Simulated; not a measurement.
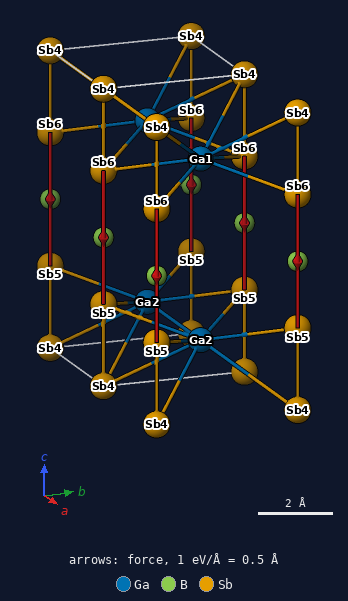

Starting geometry of solid Ga2BSb3 (a generated structure, set up in P4/mmm) (coarse preliminary run) with the computed forces as red arrows. Style: ball-and-stick. Shown: the cell of the calculation, repeated 2 × 1 × 1 with one cell outlined, slightly off an axis.

Method: DFT PBE, scalar-relativistic, plane waves, PAW.

The input:
```yaml
crystal:
  lattice:
    - [4.11254609, 0.0, 0.0]
    - [0.0, 4.11254609, 0.0]
    - [0.0, 0.0, 8.43265752]
  atoms:
    - { symbol: Ga, position: [0.5, 0.5, 0.80507995] }
    - { symbol: Ga, position: [0.5, 0.5, 0.19492005] }
    - { symbol: B, position: [0.0, 0.0, 0.5] }
    - { symbol: Sb, position: [0.0, 0.0, 0.0] }
    - { symbol: Sb, position: [0.0, 0.0, 0.27539975] }
    - { symbol: Sb, position: [0.0, 0.0, 0.72460025] }
basis:
  ecutwfc: 420
kpoints:
  mp_grid: { grid: [4, 4, 2] }
hamiltonian:
  xc: pbe
scf:
  occupations: { method: gaussian, width: 0.1 }
  lower_state_search: "off"
output:
  forces: true
  stress: true
  eigenvalues: true
relax:
  adjacent_minimum: "off"
  f_tol: 0.04
  max_steps: 70
  cell: { stress_tol: 0.4 }
```

Command:
```bash
dft run input.yaml --threads 1 --pin off --max-ram 2560MiB --backend cpu --events-out ev --progress --plain --runs-dir out
```

Question: What follows when this structure is relaxed?

Answer: It isn't relaxed: the largest force vector, on Sb atoms, is 4.34 eV/Å. The atoms end up moving mostly along the starting forces (cosine between the two patterns 0.88). The energy falls by 6.182 eV per cell of the calculation in 22 accepted moves (26 points after the start). The largest force component goes from 4.3 to 0.014 eV/Å. The pressure goes from 24.00 to −0.04 GPa. The line search rejected the trial step at point 8 of the run, counted from 0. The SCF was repeated 3 times at an unchanged geometry on a basis and grid sized afresh for the cell, which shifted the energy by 0.228 eV per cell of the calculation at most. The largest moves relative to the cell, 0.75 Å, are those of Sb5 and Sb6. Sb6 goes along −c. Largest moves by element: Sb 0.75 Å, Ga 0.47 Å. B stays in place. The drawn cell changes as follows: a = b 4.113 → 3.397 Å (−17.4 %), c 8.433 → 12.908 Å (+53.1 %); the volume changes by +4.4 %. Some distances before and after: Sb4–Sb5 2.322 → 4.305 Å, Ga1–Sb6 2.986 → 3.299 Å, B3–Sb5 1.894 → 2.148 Å, Ga1–Sb4 3.340 → 3.154 Å. Near contacts open: Sb4–Sb5 (2.32 → 4.31 Å), Sb4–Sb6 (2.32 → 4.31 Å). The space group stays P4/mmm (No. 123).

Limits of the set-up: the k-point mesh may be coarse for a cell with partly filled bands.

The PBE cell relaxation behind this (6 atoms in its input) took 4.7 min of wall time on one thread of Intel Xeon at 2.7 GHz, with a peak memory of 0.47 GiB. The host was shared with other jobs. The program was a development build.
